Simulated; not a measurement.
## Run report: SnH₄Cl, geometry relaxation

SnH₄Cl, multiplicity 2, computed with UKS PBE0/def2-SVP.

The input holds or restrains some coordinates. It belongs to a series of runs on one base structure; here: pulled along the bonds that form and break, towards end B. Figures and captions count atoms from 1; the log counts them from 0 in places.

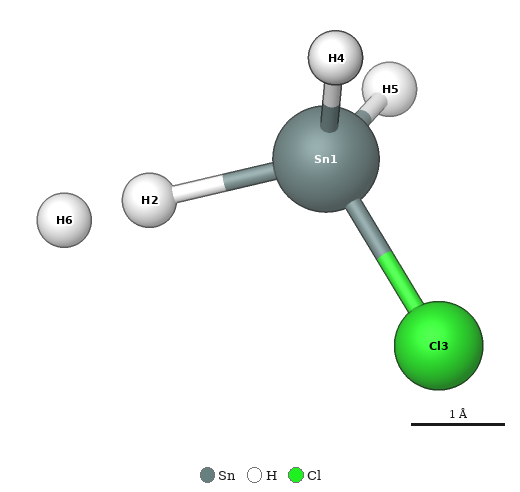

*The starting structure (ball-and-stick view, seen at a tilt; atoms are numbered from 1 in the order of the input). Sticks mark near contacts.*

Bond lengths as drawn: Cl–Sn 2.41 Å and H–Sn 1.74 to 1.99 Å.

The input:
```yaml
crystal:
  periodic: [false, false, false]
  atoms:
    - { symbol: Sn, position_ang: [0.0, 0.0, 0.0] }
    - { symbol: H, position_ang: [0.0, 0.0, 1.99] }
    - { symbol: Cl, position_ang: [2.2726, 0.0, -0.8025] }
    - { symbol: H, position_ang: [-0.8195, 1.4198, -0.5794] }
    - { symbol: H, position_ang: [-0.8195, -1.4198, -0.5794] }
    - { symbol: H, position_ang: [0.0, 0.0, 2.95] }
magnetization:
  spin_polarized: true
  initial_magnetization: 1
basis:
  gaussian: { orbitals: def2-SVP }
hamiltonian:
  xc: pbe0
relax:
  f_tol: 0.15
  max_steps: 25
  restrain:
    - { distance: [1, 5], at: 0.66, k: 30.0 }
    - { distance: [0, 1], at: 2.94, k: 30.0 }
output:
  orbitals: {}
```

Launched with:
```bash
dft run input.yaml --threads 1 --pin off --max-ram 2048MiB --backend cpu --events-out ev --progress --plain --runs-dir out
```

What the program printed:
```
The last accepted step is kept in [file] (removed where the run ends without a failure and the disk answers)
Engine: dft, aarch64-unknown-linux-gnu
Functional definition: PBE0
  parameter a = 0.25
  parameter kappa = 0.804
  parameter beta = 0.06672455060314922
  exchange = (1 - a)*pbe_x(kappa = kappa, mu = beta*pi^2/3) + a*exact_x
  correlation = pbe_c(beta = beta)
760 factors; integrals over basis functions are off by at most 2.9e-4 eV
mean field evaluation 1: about -18408.9077 eV, gradient 9.7e0 eV
mean field evaluation 2: about -18408.8253 eV, gradient 1.1e1 eV
mean field evaluation 4: about -18409.5062 eV, gradient 3.9e-1 eV
mean field evaluation 8: about -18409.5221 eV, gradient 1.7e-2 eV
mean field evaluation 16: about -18409.5221 eV, gradient 1.0e-5 eV
mean field -18409.52210850 eV, -676.5374590652 hartree, gradient 1.0e-5 eV, S^2 0.758088; 0 other end points of the search recorded, 0 dependent functions left out
the calculation of the forces begins
reference -18409.52213666 eV, -676.5374601001 hartree; 22, 21 occupied and 42, 43 virtual orbitals, 760 factors
relax step   1: F+E_penalty+E_count = -18409.52210850 eV  Δ(F+E_penalty+E_count) = +0.000e0 eV  max|allowed force component| = 2.405e0 eV/Å  E_restraint = 14.88750000 eV  max|allowed force component, restraints' pulls added| = 3.991e1 eV/Å  Δτ_max = 0.0000 Å  (30 SCF iters, accepted)
  distance H 1 - H 5 = 0.9600 Å
  distance Sn 0 - H 1 = 1.9900 Å
these checks for a lower state are left out or cut short: starts, cluster_reference, orbital_swaps, neighbouring_geometries, increment
760 factors; integrals over basis functions are off by at most 2.7e-4 eV
mean field -18409.81787774 eV, -676.5483283844 hartree, gradient 1.9e-5 eV, S^2 0.752284; 0 other end points of the search recorded, 0 dependent functions left out
the calculation of the forces begins
reference -18409.81790538 eV, -676.5483294000 hartree; 22, 21 occupied and 42, 43 virtual orbitals, 760 factors
relax step   2: F+E_penalty+E_count = -18409.81787774 eV  Δ(F+E_penalty+E_count) = -2.958e-1 eV  max|allowed force component| = 1.310e0 eV/Å  E_restraint = 5.40851596 eV  max|allowed force component, restraints' pulls added| = 1.975e1 eV/Å  Δτ_max = 0.1921 Å  (31 SCF iters, accepted)
  distance H 1 - H 5 = 0.7472 Å
  distance Sn 0 - H 1 = 2.3459 Å
these checks for a lower state are left out or cut short: starts, cluster_reference, orbital_swaps, neighbouring_geometries, increment
760 factors; integrals over basis functions are off by at most 2.8e-4 eV
mean field evaluation 32: about -18409.5271 eV, gradient 3.5e-3 eV
mean field -18409.52710237 eV, -676.5376425864 hartree, gradient 1.3e-5 eV, S^2 0.751646; 0 other end points of the search recorded, 0 dependent functions left out
the calculation of the forces begins
reference -18409.52713066 eV, -676.5376436260 hartree; 22, 21 occupied and 42, 43 virtual orbitals, 760 factors
relax step   3: F+E_penalty+E_count = -18409.52710237 eV  Δ(F+E_penalty+E_count) = +2.908e-1 eV  max|allowed force component| = 4.708e0 eV/Å  E_restraint = 0.71455206 eV  max|allowed force component, restraints' pulls added| = 5.074e0 eV/Å  Δτ_max = 0.1947 Å  (31 SCF iters, accepted)
  distance H 1 - H 5 = 0.6693 Å
  distance Sn 0 - H 1 = 2.7219 Å
these checks for a lower state are left out or cut short: starts, cluster_reference, orbital_swaps, neighbouring_geometries, increment
760 factors; integrals over basis functions are off by at most 2.9e-4 eV
mean field -18409.85578155 eV, -676.5497213237 hartree, gradient 7.9e-6 eV, S^2 0.751514; 0 other end points of the search recorded, 0 dependent functions left out
the calculation of the forces begins
reference -18409.85581038 eV, -676.5497223830 hartree; 22, 21 occupied and 42, 43 virtual orbitals, 760 factors
relax step   4: F+E_penalty+E_count = -18409.85578155 eV  Δ(F+E_penalty+E_count) = -3.287e-1 eV  max|allowed force component| = 1.888e0 eV/Å  E_restraint = 0.07963308 eV  max|allowed force component, restraints' pulls added| = 1.307e0 eV/Å  Δτ_max = 0.1946 Å  (31 SCF iters, accepted)
  distance H 1 - H 5 = 0.7196 Å
  distance Sn 0 - H 1 = 2.8981 Å
these checks for a lower state are left out or cut short: starts, cluster_reference, orbital_swaps, neighbouring_geometries, increment
760 factors; integrals over basis functions are off by at most 2.7e-4 eV
mean field -18410.08503569 eV, -676.5581462578 hartree, gradient 7.1e-6 eV, S^2 0.751986; 0 other end points of the search recorded, 0 dependent functions left out
the calculation of the forces begins
reference -18410.08506381 eV, -676.5581472913 hartree; 22, 21 occupied and 42, 43 virtual orbitals, 760 factors
relax step   5: F+E_penalty+E_count = -18410.08503569 eV  Δ(F+E_penalty+E_count) = -2.293e-1 eV  max|allowed force component| = 1.697e0 eV/Å  E_restraint = 0.06559162 eV  max|allowed force component, restraints' pulls added| = 9.503e-1 eV/Å  Δτ_max = 0.2000 Å  (31 SCF iters, accepted)
  distance H 1 - H 5 = 0.7219 Å
  distance Sn 0 - H 1 = 2.9166 Å
these checks for a lower state are left out or cut short: starts, cluster_reference, orbital_swaps, neighbouring_geometries, increment
760 factors; integrals over basis functions are off by at most 2.6e-4 eV
mean field -18410.10720394 eV, -676.5589609260 hartree, gradient 2.1e-5 eV, S^2 0.752150; 0 other end points of the search recorded, 0 dependent functions left out
the calculation of the forces begins
reference -18410.10723207 eV, -676.5589619597 hartree; 22, 21 occupied and 42, 43 virtual orbitals, 760 factors
relax step   6: F+E_penalty+E_count = -18410.10720394 eV  Δ(F+E_penalty+E_count) = -2.217e-2 eV  max|allowed force component| = 1.546e0 eV/Å  E_restraint = 0.06262746 eV  max|allowed force component, restraints' pulls added| = 2.951e-1 eV/Å  Δτ_max = 0.0754 Å  (30 SCF iters, accepted)
  distance H 1 - H 5 = 0.7241 Å
  distance Sn 0 - H 1 = 2.9478 Å
these checks for a lower state are left out or cut short: starts, cluster_reference, orbital_swaps, neighbouring_geometries, increment
760 factors; integrals over basis functions are off by at most 2.6e-4 eV
mean field evaluation 64: about -18410.1399 eV, gradient 1.8e-4 eV
mean field -18410.13985613 eV, -676.5601608718 hartree, gradient 2.2e-5 eV, S^2 0.752111; 0 other end points of the search recorded, 0 dependent functions left out
the calculation of the forces begins
reference -18410.13988456 eV, -676.5601619166 hartree; 22, 21 occupied and 42, 43 virtual orbitals, 760 factors
relax step   7: F+E_penalty+E_count = -18410.13985613 eV  Δ(F+E_penalty+E_count) = -3.265e-2 eV  max|allowed force component| = 4.159e-1 eV/Å  E_restraint = 0.13169239 eV  max|allowed force component, restraints' pulls added| = 2.498e0 eV/Å  Δτ_max = 0.1242 Å  (28 SCF iters, rejected (line search))
  distance H 1 - H 5 = 0.7537 Å
  distance Sn 0 - H 1 = 2.9400 Å
these checks for a lower state are left out or cut short: starts, cluster_reference, orbital_swaps, neighbouring_geometries, increment
760 factors; integrals over basis functions are off by at most 2.6e-4 eV
mean field -18410.10533959 eV, -676.5588924125 hartree, gradient 2.1e-5 eV, S^2 0.752101; 0 other end points of the search recorded, 0 dependent functions left out
the calculation of the forces begins
reference -18410.10536786 eV, -676.5588934511 hartree; 22, 21 occupied and 42, 43 virtual orbitals, 760 factors
relax step   8: F+E_penalty+E_count = -18410.10533959 eV  Δ(F+E_penalty+E_count) = +1.864e-3 eV  max|allowed force component| = 1.739e0 eV/Å  E_restraint = 0.05597948 eV  max|allowed force component, restraints' pulls added| = 7.157e-2 eV/Å  Δτ_max = 0.0621 Å  (29 SCF iters, accepted)
  distance H 1 - H 5 = 0.7210 Å
  distance Sn 0 - H 1 = 2.9439 Å
```

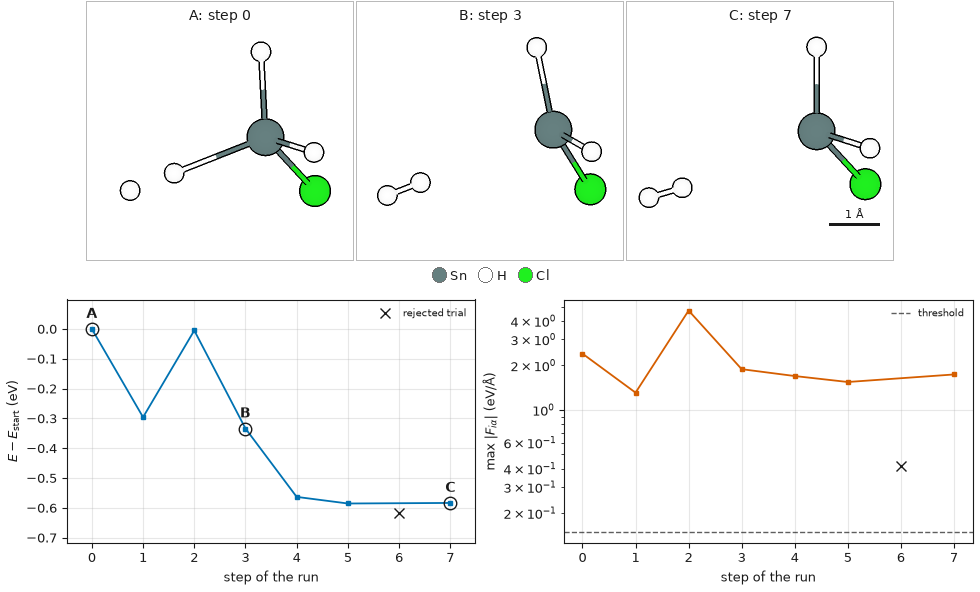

*Frames of the restrained relaxation (ball-and-stick view, seen at a tilt) above the curves, on which the letters mark them (the first geometry is step 0 here and step 1 in the log).*

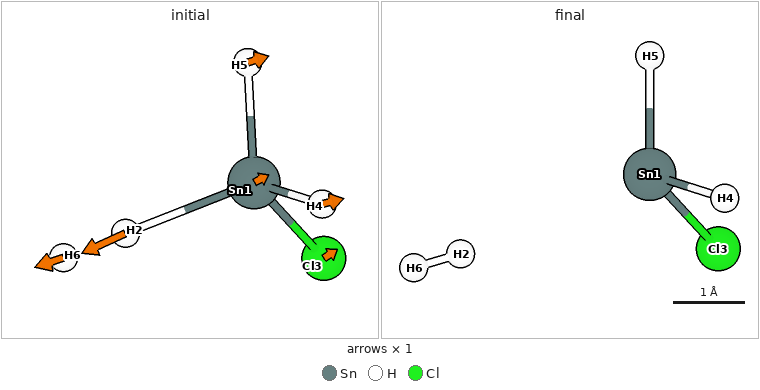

*Before (left) and after (right) the restrained relaxation, at one scale (ball-and-stick view, seen at a tilt). The orange arrows give the displacements, at true length.*

The atom that moves furthest after the best rigid fit is H2 (0.71 Å). Largest moves by element: H 0.71 Å, Sn 0.25 Å, Cl 0.25 Å. Distances before and after: Sn1–H2 1.990 → 2.944 Å, H2–H6 0.960 → 0.721 Å, Sn1–Cl3 2.410 → 2.371 Å, Sn1–H4 1.739 → 1.734 Å. New bonds form: H2–H6 (0.96 → 0.72 Å). Bonds break: Sn1–H2 (1.99 → 2.94 Å). Among the angles that change: Cl3–Sn1–H4 109.5° → 105.2°. After 7 geometry steps the energy has fallen by 0.583 eV. Largest force component: 2.4 eV/Å at the start, 1.7 eV/Å at the end. The line search rejected the trial step at point 6 (counted from 0) and went back. (Atoms are counted from 1 in the order of the input.)

```
760 factors; integrals over basis functions are off by at most 2.6e-4 eV
mean field -18410.10533959 eV, -676.5588924125 hartree, gradient 2.1e-5 eV, S^2 0.752101; 1 other end points of the search recorded, 0 dependent functions left out
the calculation of the forces begins
reference -18410.10536786 eV, -676.5588934511 hartree; 22, 21 occupied and 42, 43 virtual orbitals, 760 factors
Total energy: -18410.10536786 eV, -676.5588934511 hartree
Atom 0 at    -0.047554     0.000000    -0.248531 Å, force     0.000911    -0.000000    -0.115544 eV/Å
Atom 1 at     0.062136     0.000000     2.693306 Å, force     0.231362     0.000000    -1.623320 eV/Å
Atom 2 at     2.188985    -0.000000    -1.036270 Å, force    -0.001087     0.000000    -0.007523 eV/Å
Atom 3 at    -0.764783     1.429005    -0.918375 Å, force     0.002804    -0.005997     0.003777 eV/Å
Atom 4 at    -0.764783    -1.429005    -0.918375 Å, force     0.002804     0.005997     0.003777 eV/Å
Atom 5 at    -0.040400    -0.000000     3.406944 Å, force    -0.236793    -0.000000     1.738833 eV/Å
Dipole moment:    -0.478775     0.000000     0.232312 e Å
```

Trajectory as extended XYZ (Å, eV, eV/Å), 8 frames, from step=1 to step=8:
```
6
Properties=species:S:1:pos:R:3:forces:R:3 step=1 energy=-18409.52211
Sn    0.0000    0.0000    0.0000    0.1662   0.0000  -0.6807
H     0.0000    0.0000    1.9900    0.0819   0.0000   2.4050
Cl    2.2726    0.0000   -0.8025   -0.5343   0.0000   0.0702
H    -0.8195    1.4198   -0.5794    0.1676  -0.0829  -0.0569
H    -0.8195   -1.4198   -0.5794    0.1676   0.0829  -0.0569
H     0.0000    0.0000    2.9500   -0.0490   0.0000  -1.6807
6
Properties=species:S:1:pos:R:3:forces:R:3 step=2 energy=-18409.81788
Sn    0.0009    0.0000   -0.1638    0.1360   0.0000   0.6641
H     0.0007    0.0000    2.1821    0.0240   0.0000  -0.6942
Cl    2.2715    0.0000   -0.8045    0.0453   0.0000  -0.3419
H    -0.8195    1.4218   -0.5822   -0.0853   0.3558  -0.4688
H    -0.8195   -1.4218   -0.5822   -0.0853  -0.3558  -0.4688
H    -0.0005    0.0000    2.9293   -0.0347   0.0000   1.3096
6
Properties=species:S:1:pos:R:3:forces:R:3 step=3 energy=-18409.52710
Sn    0.0027    0.0000   -0.3585   -0.1722   0.0000   1.4677
H    -0.0009    0.0000    2.3634    0.0096   0.0000  -4.4145
Cl    2.2891    0.0000   -0.8319    0.2886   0.0000  -0.5151
H    -0.8281    1.4447   -0.6136   -0.0539   0.3551  -0.6232
H    -0.8281   -1.4447   -0.6136   -0.0539  -0.3551  -0.6232
H    -0.0011    0.0000    3.0327   -0.0181   0.0000   4.7082
6
Properties=species:S:1:pos:R:3:forces:R:3 step=4 energy=-18409.85578
Sn   -0.0155    0.0000   -0.3903   -0.0221   0.0000   1.2714
H     0.0008    0.0000    2.5077    0.0147   0.0000  -1.7377
Cl    2.2857    0.0000   -0.9154   -0.0372   0.0000  -0.3755
H    -0.8171    1.4717   -0.7253    0.0321   0.0794  -0.5231
H    -0.8171   -1.4717   -0.7253    0.0321  -0.0794  -0.5231
H    -0.0033    0.0000    3.2273   -0.0197   0.0000   1.8881
6
Properties=species:S:1:pos:R:3:forces:R:3 step=5 energy=-18410.08504
Sn   -0.0151    0.0000   -0.2521   -0.0710   0.0000   0.0415
H     0.0904    0.0000    2.6626    0.3125   0.0000  -1.5704
Cl    2.2396    0.0000   -0.9936   -0.0882   0.0000  -0.0663
H    -0.8151    1.3826   -0.9043    0.0837   0.1648  -0.0508
H    -0.8151   -1.3826   -0.9043    0.0837  -0.1648  -0.0508
H    -0.0510    0.0000    3.3705   -0.3208   0.0000   1.6968
6
Properties=species:S:1:pos:R:3:forces:R:3 step=6 energy=-18410.10720
Sn   -0.0550    0.0000   -0.2428   -0.0518   0.0000  -0.1728
H     0.1239    0.0000    2.6995    0.4295   0.0000  -1.4245
Cl    2.1798    0.0000   -1.0300    0.0337   0.0000  -0.0116
H    -0.7642    1.4359   -0.9202    0.0135  -0.0635   0.0314
H    -0.7642   -1.4359   -0.9202    0.0135   0.0635   0.0314
H    -0.0867    0.0000    3.3924   -0.4383   0.0000   1.5460
6
Properties=species:S:1:pos:R:3:forces:R:3 step=7 energy=-18410.13986 accepted=F
Sn   -0.0493    0.0000   -0.2583    0.0128   0.0000  -0.0654
H     0.0011    0.0000    2.6812    0.0003   0.0000  -0.3145
Cl    2.1852    0.0000   -1.0470    0.0180   0.0000  -0.0109
H    -0.7537    1.4410   -0.9161   -0.0147  -0.0337  -0.0126
H    -0.7537   -1.4410   -0.9161   -0.0147   0.0337  -0.0126
H     0.0039    0.0000    3.4349   -0.0017   0.0000   0.4159
6
Properties=species:S:1:pos:R:3:forces:R:3 step=8 energy=-18410.10534
Sn   -0.0476    0.0000   -0.2485    0.0009   0.0000  -0.1155
H     0.0621    0.0000    2.6933    0.2314   0.0000  -1.6233
Cl    2.1890    0.0000   -1.0363   -0.0011   0.0000  -0.0075
H    -0.7648    1.4290   -0.9184    0.0028  -0.0060   0.0038
H    -0.7648   -1.4290   -0.9184    0.0028   0.0060   0.0038
H    -0.0404    0.0000    3.4069   -0.2368   0.0000   1.7388
```

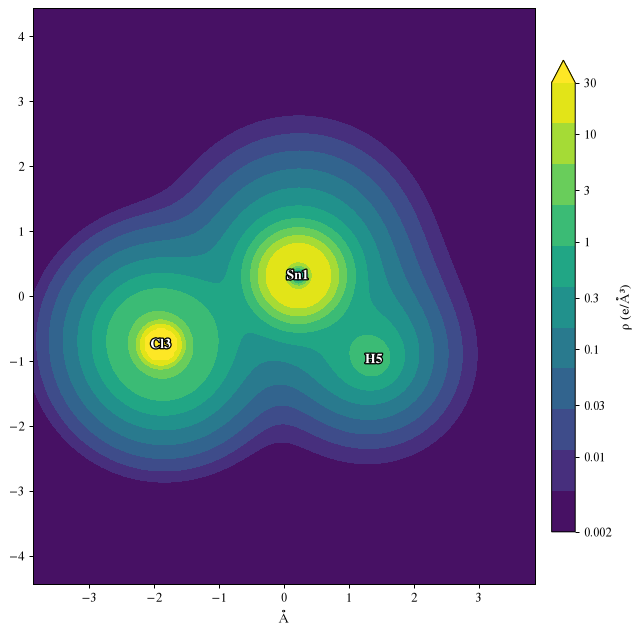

*Electron density on the plane of atoms Cl3, Sn1 and H5.*

Atoms in the plane: Sn, Cl and H. Sn–Cl (2.37 Å): ρ is about 0.51 e/Å³ halfway. Sn–H (1.73 Å): ρ at the midpoint is about 1.1 e/Å³, with its minimum of 0.7 e/Å³ about 1.1 Å from Sn.

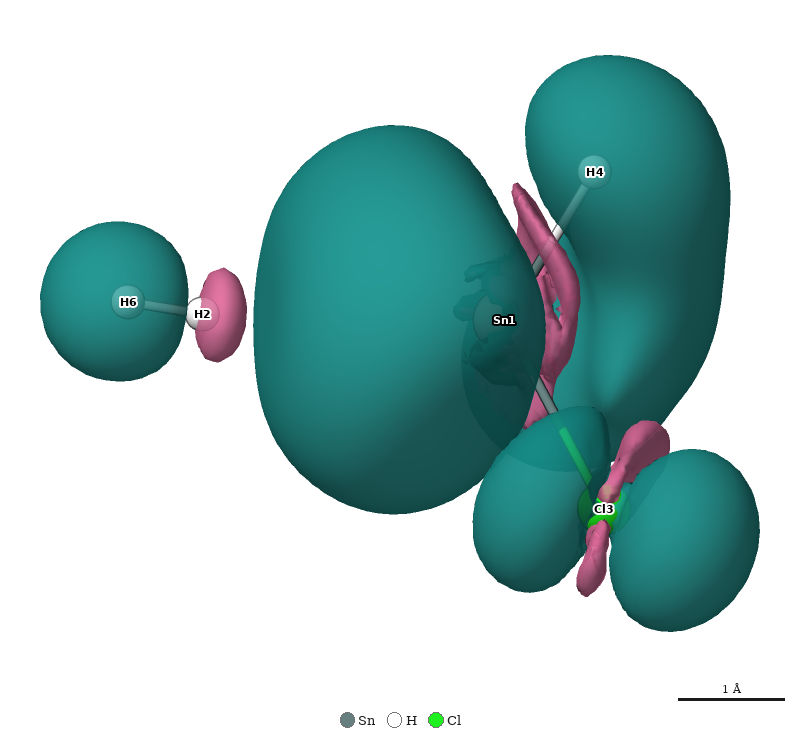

*Isosurfaces of the spin density (α minus β) at +0.004 (teal) and −0.004 e/Å³ (pink), seen at an oblique angle.*

The unpaired spin (1 electron) lies mostly on Sn1 (about 0.7), Cl3 (about 0.1), H4 (about 0.1) and H5 (about 0.1), in electrons by Hirshfeld's partition.

Results in brief:

| quantity | value |
| --- | --- |
| outcome | converged under the restraints of the input |
| total energy | −18410.1054 eV |
| mean-field energy | −18410.1054 eV |
| ⟨S²⟩ | 0.752 |
| largest force (length of the vector) at the end, held atoms and coordinates included | 1.755 eV/Å |
| hardware | 1 thread of Arm Neoverse V1, 24 GiB of memory available, shared host |
| wall time | 33 s |
| peak memory | 0.17 GiB |
